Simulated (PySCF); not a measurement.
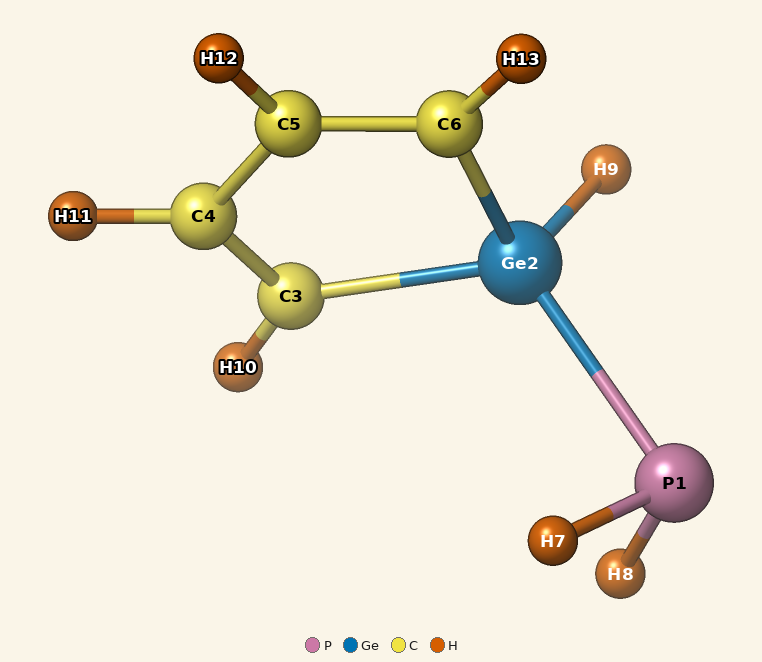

Distant atoms are faded towards the background colour. Computed geometry: GFN2-xTB optimisation. No frequency run is at hand to confirm it as a minimum.

What is the conformation of the ring Ge2–C3–C4–C5–C6?

It is planar. The Cremer–Pople amplitude Q is 0.03 Å.

Give the torsion angles round the ring, beginning with the bond from its second to its third atom.

1°, 0°, −2°, 2°, −2°.

Run time: the TDDFT wB97X-D/def2-SVPD run behind this (13 atoms in its input) took 45 s of wall time on one thread of Arm Neoverse V1, with a peak memory of 0.85 GiB. The host was shared with other jobs.
